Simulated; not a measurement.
# Layer-resolved density of states of Na/Mo(100)

The density of states of Na/Mo(100), projected onto the atoms of each layer (PBE, 6 × 6 k-points in the plane). Symbols along the top name the layers, the dashed line is the Fermi level. The brightest or darkest 1 % of values share one colour.

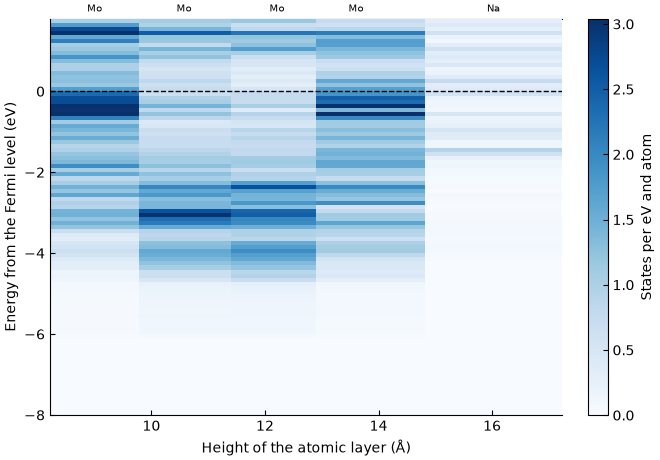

The filled Na states in this window gather around −1.2 eV: 68 % of them lie within 0.75 eV of it. Within 1 eV of the Fermi level the Mo layer at 9.0 Å has the most states, 1.88 per eV and atom, and the Na layer at 16.0 Å the fewest, 0.33. There is one Na atom to 19.8 Å² of surface. Na sits on the upper face alone, in hollows; whether it would rather sit elsewhere isn't told here. The lower face is bare. Only some of the empty bands were computed, so the map stops below the last of them and may lack states near its top.

Run time: 2.4 min on 4 threads of Arm Neoverse V1, shared host (relaxation of atoms and DOS, PBE, NaMo8, 18 atoms, k-mesh 6×6×1, cutoff 420 eV).
